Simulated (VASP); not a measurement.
# Geometry relaxation of TiPbO₄ (part 1 of 4)

- system: TiPbO₄ (6 atoms in the cell)
- method: Kohn-Sham DFT of a periodic cell, PBE, VASP PAW PBE potentials, recommended, no spin polarisation (VASP 6.6.1)

The structure was built on a prototype by a generator; it need not be a known phase.

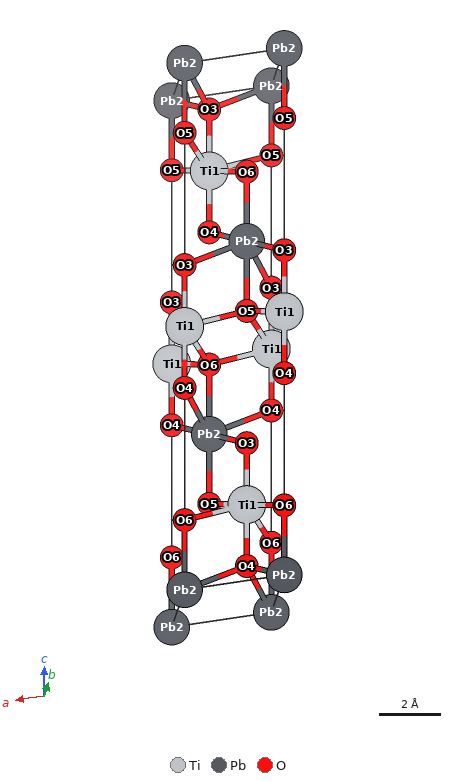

Fig. 1: The starting structure (ball-and-stick view of the cell 3 times as large as that of the calculation, set on its symmetry axes, seen at an oblique angle; atoms are numbered from 1 in the order of the input). An atom can appear more than once, as a periodic image.

**INCAR**
```
PREC     = Accurate       # precision mode
ENCUT    = 520            # plane-wave cutoff, eV
EDIFF    = 1E-7           # SCF threshold, eV
ISMEAR   = 0              # smearing method
SIGMA    = 0.03           # smearing width, eV
LREAL    = F              # projectors in reciprocal space
LASPH    = T              # aspherical terms in the spheres
NELM     = 120            # most SCF steps
ALGO     = Normal         # electronic algorithm
ISIF     = 3              # what is computed and relaxed
LWAVE    = F              # write WAVECAR
LCHARG   = F              # write CHGCAR
GGA      = PE             # functional
IBRION   = 2              # ionic algorithm
NSW      = 60             # ionic steps
EDIFFG   = -0.005         # ionic threshold
POTIM    = 0.3            # step
KPAR     = 4
```

**KPOINTS**
```
Automatic mesh
0
Gamma
  8 8 8
```

**POSCAR**
```
TiPbO4                                  
1.0
    1.7765735984      1.0257052429      6.1396354638
   -1.7765735984      1.0257052429      6.1396354638
    0.0000000000     -2.0514104858      6.1396354638
  Ti              Pb              O             
     1     1     4
Direct
     0.5000000000000000    0.5000000000000000    0.5000000000000000
     0.0000000000000000    0.0000000000000000    0.0000000000000000
     0.6166833649878769    0.6166833649878769    0.6166833649878769
     0.3833166350121229    0.3833166350121229    0.3833166350121229
     0.8677273478067239    0.8677273478067239    0.8677273478067239
     0.1322726521932761    0.1322726521932761    0.1322726521932761
```

Run as:
```bash
cat potpaw_PBE.64/Ti_sv/POTCAR potpaw_PBE.64/Pb_d/POTCAR potpaw_PBE.64/O/POTCAR > POTCAR
mpirun -np 4 vasp_std > vasp.out
```

**OSZICAR**
```
N       E                     dE             d eps       ncg     rms          rms(c)
DAV:   1     0.691879055028E+03    0.69188E+03   -0.25711E+04  3908   0.205E+03
DAV:   2     0.556014350385E+02   -0.63628E+03   -0.60597E+03  4240   0.577E+02
DAV:   3    -0.483329699853E+02   -0.10393E+03   -0.10126E+03  5900   0.225E+02
DAV:   4    -0.536688910317E+02   -0.53359E+01   -0.53217E+01  5296   0.471E+01
DAV:   5    -0.539756842536E+02   -0.30679E+00   -0.30663E+00  5940   0.965E+00    0.219E+01
DAV:   6    -0.420910937377E+02    0.11885E+02   -0.80813E+01  5958   0.799E+01    0.133E+01
DAV:   7    -0.420811260745E+02    0.99677E-02   -0.30440E+01  5540   0.396E+01    0.706E+00
DAV:   8    -0.413468440112E+02    0.73428E+00   -0.14267E+00  5200   0.107E+01    0.370E+00
DAV:   9    -0.413603768544E+02   -0.13533E-01   -0.27837E+00  5570   0.123E+01    0.412E+00
DAV:  10    -0.411819969936E+02    0.17838E+00   -0.13523E+00  5656   0.869E+00    0.648E-01
DAV:  11    -0.411769506126E+02    0.50464E-02   -0.64056E-02  5686   0.214E+00    0.249E-01
DAV:  12    -0.411776821144E+02   -0.73150E-03   -0.10286E-02  5640   0.948E-01    0.180E-01
DAV:  13    -0.411773184392E+02    0.36368E-03   -0.37585E-03  5552   0.571E-01    0.674E-02
DAV:  14    -0.411773187953E+02   -0.35609E-06   -0.82256E-04  5290   0.240E-01    0.491E-02
DAV:  15    -0.411772884075E+02    0.30388E-04   -0.20732E-04  5444   0.131E-01    0.817E-03
DAV:  16    -0.411772890564E+02   -0.64887E-06   -0.16857E-05  5534   0.404E-02    0.394E-03
DAV:  17    -0.411772893317E+02   -0.27527E-06   -0.20336E-06  5742   0.154E-02    0.171E-03
DAV:  18    -0.411772893130E+02    0.18720E-07   -0.25064E-07  3726   0.447E-03
   1 F= -.41177289E+02 E0= -.41177289E+02  d E =-.411773E+02
       N       E                     dE             d eps       ncg     rms          rms(c)
DAV:   1    -0.411783012616E+02   -0.10119E-02   -0.31466E-02  5172   0.241E+00    0.217E-01
DAV:   2    -0.411775466324E+02    0.75463E-03   -0.26467E-03  4784   0.657E-01    0.879E-02
DAV:   3    -0.411774551485E+02    0.91484E-04   -0.11944E-03  5682   0.297E-01    0.639E-02
DAV:   4    -0.411773935180E+02    0.61631E-04   -0.34838E-04  5928   0.196E-01    0.159E-02
DAV:   5    -0.411773957510E+02   -0.22331E-05   -0.33794E-05  5920   0.496E-02    0.108E-02
DAV:   6    -0.411773960758E+02   -0.32480E-06   -0.66041E-06  5690   0.183E-02    0.787E-03
DAV:   7    -0.411773956298E+02    0.44606E-06   -0.34290E-06  5320   0.122E-02    0.248E-03
DAV:   8    -0.411773953757E+02    0.25405E-06   -0.93456E-07  5338   0.723E-03    0.114E-03
DAV:   9    -0.411773952813E+02    0.94388E-07   -0.55016E-08  2496   0.257E-03
   2 F= -.41177395E+02 E0= -.41177395E+02  d E =-.105968E-03
       N       E                     dE             d eps       ncg     rms          rms(c)
DAV:   1    -0.411774063074E+02   -0.10932E-04   -0.33607E-04  5196   0.247E-01    0.223E-02
DAV:   2    -0.411773987369E+02    0.75705E-05   -0.28263E-05  5012   0.675E-02    0.897E-03
DAV:   3    -0.411773976670E+02    0.10699E-05   -0.12175E-05  5662   0.302E-02    0.643E-03
DAV:   4    -0.411773969600E+02    0.70706E-06   -0.35520E-06  5898   0.196E-02    0.160E-03
DAV:   5    -0.411773967771E+02    0.18288E-06   -0.31899E-07  3806   0.518E-03    0.100E-03
DAV:   6    -0.411773966496E+02    0.12745E-06   -0.65534E-08  2358   0.238E-03    0.625E-04
DAV:   7    -0.411773965243E+02    0.12533E-06   -0.61523E-08  2318   0.184E-03    0.277E-04
DAV:   8    -0.411773964977E+02    0.26558E-07   -0.28588E-08  2208   0.157E-03
   3 F= -.41177396E+02 E0= -.41177396E+02  d E =-.107185E-03
       N       E                     dE             d eps       ncg     rms          rms(c)
DAV:   1    -0.411774923962E+02   -0.95872E-04   -0.59462E-03  3952   0.642E-01    0.490E-02
DAV:   2    -0.411774608225E+02    0.31574E-04   -0.24202E-04  4098   0.142E-01    0.283E-02
DAV:   3    -0.411774404474E+02    0.20375E-04   -0.46146E-05  5750   0.727E-02    0.904E-03
DAV:   4    -0.411774398335E+02    0.61383E-06   -0.13000E-05  5198   0.287E-02    0.372E-03
DAV:   5    -0.411774396570E+02    0.17657E-06   -0.90517E-07  4974   0.842E-03    0.146E-03
DAV:   6    -0.411774396365E+02    0.20496E-07   -0.87606E-08  2704   0.355E-03
   4 F= -.41177440E+02 E0= -.41177440E+02  d E =-.431387E-04
       N       E                     dE             d eps       ncg     rms          rms(c)
DAV:   1    -0.411779998414E+02   -0.56018E-03   -0.53476E-02  3940   0.193E+00    0.147E-01
DAV:   2    -0.411777142068E+02    0.28563E-03   -0.21761E-03  4066   0.426E-01    0.848E-02
DAV:   3    -0.411775323431E+02    0.18186E-03   -0.41935E-04  5710   0.219E-01    0.278E-02
DAV:   4    -0.411775260417E+02    0.63014E-05   -0.11973E-04  5244   0.869E-02    0.110E-02
DAV:   5    -0.411775246805E+02    0.13612E-05   -0.81417E-06  5482   0.252E-02    0.438E-03
DAV:   6    -0.411775245758E+02    0.10468E-06   -0.10581E-06  5638   0.104E-02    0.210E-03
DAV:   7    -0.411775245552E+02    0.20611E-07   -0.22177E-07  2862   0.480E-03
   5 F= -.41177525E+02 E0= -.41177525E+02  d E =-.128057E-03
       N       E                     dE             d eps       ncg     rms          rms(c)
DAV:   1    -0.411793971744E+02   -0.18726E-02   -0.21360E-01  3940   0.385E+00    0.294E-01
DAV:   2    -0.411782504554E+02    0.11467E-02   -0.86759E-03  4054   0.853E-01    0.170E-01
DAV:   3    -0.411775277614E+02    0.72269E-03   -0.16931E-03  5736   0.438E-01    0.568E-02
DAV:   4    -0.411775002136E+02    0.27548E-04   -0.48885E-04  5258   0.175E-01    0.222E-02
DAV:   5    -0.411774947890E+02    0.54246E-05   -0.33203E-05  5534   0.509E-02    0.878E-03
DAV:   6    -0.411774944020E+02    0.38704E-06   -0.43591E-06  6048   0.210E-02    0.416E-03
DAV:   7    -0.411774943529E+02    0.49043E-07   -0.10546E-06  5354   0.944E-03    0.170E-03
DAV:   8    -0.411774943741E+02   -0.21170E-07   -0.30554E-07  3666   0.375E-03
   6 F= -.41177494E+02 E0= -.41177494E+02  d E =-.978764E-04
       N       E                     dE             d eps       ncg     rms          rms(c)
DAV:   1    -0.411782526626E+02   -0.75831E-03   -0.79630E-02  3940   0.235E+00    0.180E-01
DAV:   2    -0.411778253064E+02    0.42736E-03   -0.32298E-03  4048   0.518E-01    0.104E-01
DAV:   3    -0.411775525991E+02    0.27271E-03   -0.60826E-04  5664   0.265E-01    0.308E-02
DAV:   4    -0.411775464461E+02    0.61530E-05   -0.16446E-04  5084   0.102E-01    0.137E-02
DAV:   5    -0.411775444597E+02    0.19865E-05   -0.12472E-05  5526   0.312E-02    0.533E-03
DAV:   6    -0.411775443490E+02    0.11066E-06   -0.15452E-06  5926   0.127E-02    0.256E-03
DAV:   7    -0.411775443529E+02   -0.38526E-08   -0.36877E-07  4034   0.577E-03
   7 F= -.41177544E+02 E0= -.41177544E+02  d E =-.147855E-03
       N       E                     dE             d eps       ncg     rms          rms(c)
DAV:   1    -0.411777061296E+02   -0.16178E-03   -0.12874E-02  4230   0.100E+00    0.773E-02
DAV:   2    -0.411776216444E+02    0.84485E-04   -0.44000E-04  4128   0.210E-01    0.423E-02
DAV:   3    -0.411775771597E+02    0.44485E-04   -0.96226E-05  5520   0.112E-01    0.659E-03
DAV:   4    -0.411775771563E+02    0.33360E-08   -0.10914E-05  4610   0.254E-02    0.313E-03
DAV:   5    -0.411775769202E+02    0.23615E-06   -0.64436E-07  4958   0.996E-03    0.141E-03
DAV:   6    -0.411775768725E+02    0.47665E-07   -0.11011E-07  2658   0.303E-03
   8 F= -.41177577E+02 E0= -.41177577E+02  d E =-.325196E-04
       N       E                     dE             d eps       ncg     rms          rms(c)
DAV:   1    -0.411779542471E+02   -0.37733E-03   -0.35732E-02  4236   0.167E+00    0.129E-01
DAV:   2    -0.411777191990E+02    0.23505E-03   -0.12230E-03  4136   0.350E-01    0.702E-02
DAV:   3    -0.411775961412E+02    0.12306E-03   -0.26803E-04  5574   0.187E-01    0.110E-02
DAV:   4    -0.411775966416E+02   -0.50043E-06   -0.30852E-05  4612   0.423E-02    0.548E-03
DAV:   5    -0.411775962631E+02    0.37855E-06   -0.20007E-06  6182   0.173E-02    0.266E-03
DAV:   6    -0.411775961912E+02    0.71868E-07   -0.56342E-07  4608   0.584E-03
   9 F= -.41177596E+02 E0= -.41177596E+02  d E =-.518384E-04
```

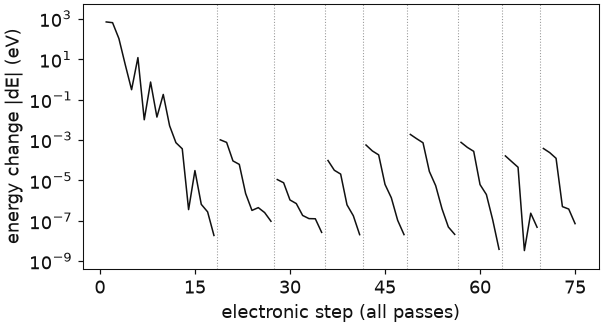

Fig. 2: Convergence of the self-consistent field: energy change |dE| against the electronic step. Each stretch between dotted lines is the SCF of one geometry step of a relaxation. The 9 ionic steps take 6 to 18 electronic steps each. The density is held fixed in the first few steps, and dE rises again when its update begins.

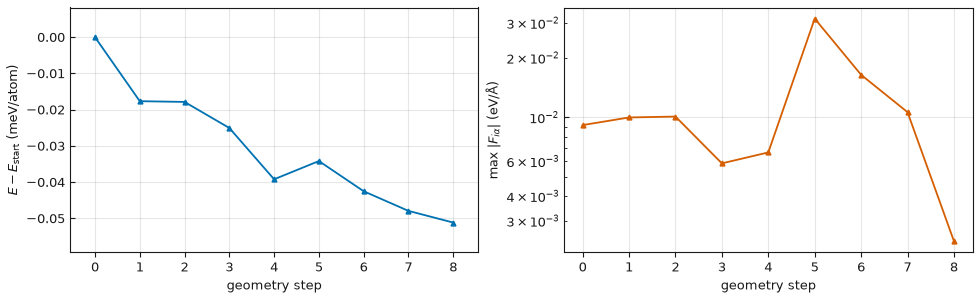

Fig. 3: Progress of the relaxation, step by step (steps are counted from 0).

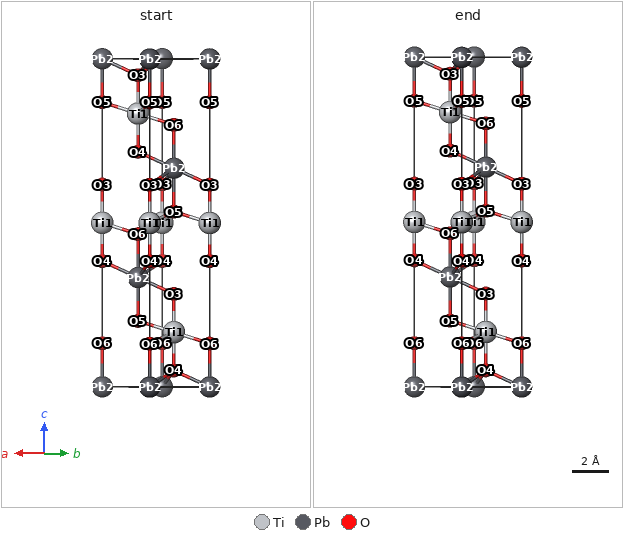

Fig. 4: Before (left) and after (right) the relaxation, at one scale (ball-and-stick view of the cell 3 times as large as that of the calculation, set on its symmetry axes, seen at an oblique angle). Over 8 geometry steps the energy falls by 0.1 meV per atom. Largest force component: 0.0092 eV/Å at the start, 0.0024 eV/Å at the end. No atom moves by more than 0.005 Å relative to the cell. The volume changes by +0.2 %, with a = b 3.553 → 3.548 Å (−0.1 %), c 18.419 → 18.512 Å (+0.5 %). Among the contacts that change: Pb2–O5 2.436 → 2.449 Å, Ti1–O3 2.149 → 2.158 Å. The space group stays R-3m (No. 166). (Atoms are counted from 1 in the order of the input.)

**Parts of OUTCAR**
```
PREC = Accurate
   ENCUT = 520
   EDIFF = 1E-7
   ISMEAR = 0
   LREAL = F
   LASPH = T
   NELM = 120
   ISIF = 3
   GGA = PE
   IBRION = 2
   NSW = 60
   EDIFFG = -0.005
   POTIM = 0.3

 ion  position               nearest neighbor table
   1  0.500  0.500  0.500-   6 2.15   5 2.15   6 2.15   6 2.15   5 2.15   5 2.15   4 2.15   3 2.15

   2  0.000  0.000  0.000-   3 2.25   4 2.25   3 2.25   3 2.25   4 2.25   4 2.25   6 2.44   5 2.44

   3  0.617  0.617  0.617-   1 2.15   2 2.25   2 2.25   2 2.25
   4  0.383  0.383  0.383-   1 2.15   2 2.25   2 2.25   2 2.25
   5  0.868  0.868  0.868-   1 2.15   1 2.15   1 2.15   2 2.44
   6  0.132  0.132  0.132-   1 2.15   1 2.15   1 2.15   2 2.44

  LATTYP: Found a trigonal (rhomboedric) cell.
 ALAT       =     6.4732842224
 COS(alpha) =     0.8493576612

  Lattice vectors:

 A1 = (   1.7765735984,   1.0257052429,   6.1396354638)
 A2 = (  -1.7765735984,   1.0257052429,   6.1396354638)
 A3 = (   0.0000000000,  -2.0514104858,   6.1396354638)

Analysis of symmetry for initial positions (statically):
=====================================================================
 Subroutine PRICEL returns:
 Original cell was already a primitive cell.

 Routine SETGRP: Setting up the symmetry group for a
 trigonal (rhombohedral) supercell.

 Subroutine GETGRP returns: Found 12 space group operations
 (whereof 12 operations were pure point group operations)
 out of a pool of 12 trial point group operations.

The static configuration has the point symmetry D_3d.

Analysis of symmetry for dynamics (positions and initial velocities):
=====================================================================
 Subroutine PRICEL returns:
 Original cell was already a primitive cell.

 Routine SETGRP: Setting up the symmetry group for a
 trigonal (rhombohedral) supercell.

 Subroutine GETGRP returns: Found 12 space group operations
 (whereof 12 operations were pure point group operations)
 out of a pool of 12 trial point group operations.

The dynamic configuration has the point symmetry D_3d.

 Subroutine INISYM returns: Found 12 space group operations
 (whereof 12 operations are pure point group operations),
 and found     1 'primitive' translations

----------------------------------------------------------------------------------------

                                     Primitive cell

  volume of cell :      67.1274

  direct lattice vectors                    reciprocal lattice vectors
     1.776573598  1.025705243  6.139635464     0.281440634  0.162489826  0.054292040
    -1.776573598  1.025705243  6.139635464    -0.281440634  0.162489826  0.054292040
     0.000000000 -2.051410486  6.139635464     0.000000000 -0.324979652  0.054292040

  length of vectors
     6.473284222  6.473284222  6.473284221     0.329483535  0.329483535  0.329483535

  position of ions in fractional coordinates (direct lattice)
     0.500000000  0.500000000  0.500000000
     0.000000000  0.000000000  0.000000000
     0.616683365  0.616683365  0.616683365
     0.383316635  0.383316635  0.383316635
     0.867727348  0.867727348  0.867727348
     0.132272652  0.132272652  0.132272652

  ion indices of the primitive-cell ions
   primitive index   ion index
                 1           1
                 2           2
                 3           3
                 4           4
                 5           5
                 6           6

----------------------------------------------------------------------------------------

 KPOINTS: Automatic mesh

Automatic generation of k-mesh.
 Grid dimensions read from file:
 generate k-points for:    8    8    8

 Generating k-lattice:

  Cartesian coordinates                     Fractional coordinates (reciprocal lattice)
     0.035180079  0.020311228  0.006786505     0.125000000  0.000000000  0.000000000
    -0.035180079  0.020311228  0.006786505     0.000000000  0.125000000  0.000000000
     0.000000000 -0.040622457  0.006786505     0.000000000  0.000000000  0.125000000

  Length of vectors
     0.041185442  0.041185442  0.041185442

  Shift w.r.t. Gamma in fractional coordinates (k-lattice)
     0.000000000  0.000000000  0.000000000

 Subroutine IBZKPT returns following result:
 ===========================================

 Found     65 irreducible k-points:

 Following reciprocal coordinates:
            Coordinates               Weight
  0.000000  0.000000  0.000000      1.000000
  0.125000 -0.000000  0.000000      6.000000
  0.250000 -0.000000  0.000000      6.000000
  0.375000  0.000000 -0.000000      6.000000
  0.500000 -0.000000  0.000000      3.000000
  0.125000  0.125000  0.000000      6.000000
  0.250000  0.125000 -0.000000     12.000000
  0.375000  0.125000  0.000000     12.000000
  0.500000  0.125000 -0.000000     12.000000
 -0.375000  0.125000  0.000000     12.000000
 -0.250000  0.125000  0.000000     12.000000
 -0.125000  0.125000  0.000000      6.000000
  0.250000  0.250000  0.000000      6.000000
  0.375000  0.250000 -0.000000     12.000000
  0.500000  0.250000 -0.000000     12.000000
 -0.375000  0.250000  0.000000     12.000000
 -0.250000  0.250000  0.000000      6.000000
  0.375000  0.375000 -0.000000      6.000000
  0.500000  0.375000  0.000000     12.000000
 -0.375000  0.375000  0.000000      6.000000
  0.500000  0.500000  0.000000      3.000000
  0.125000  0.125000  0.125000      2.000000
  0.250000  0.125000  0.125000      6.000000
  0.375000  0.125000  0.125000      6.000000
 [... further k-points ...]
```

The PBE cell relaxation behind this (6 atoms in its input) took 3.8 min on 4 MPI ranks of Intel Xeon 6975P-C (Granite Rapids). The host was shared with other jobs, which can slow a run.
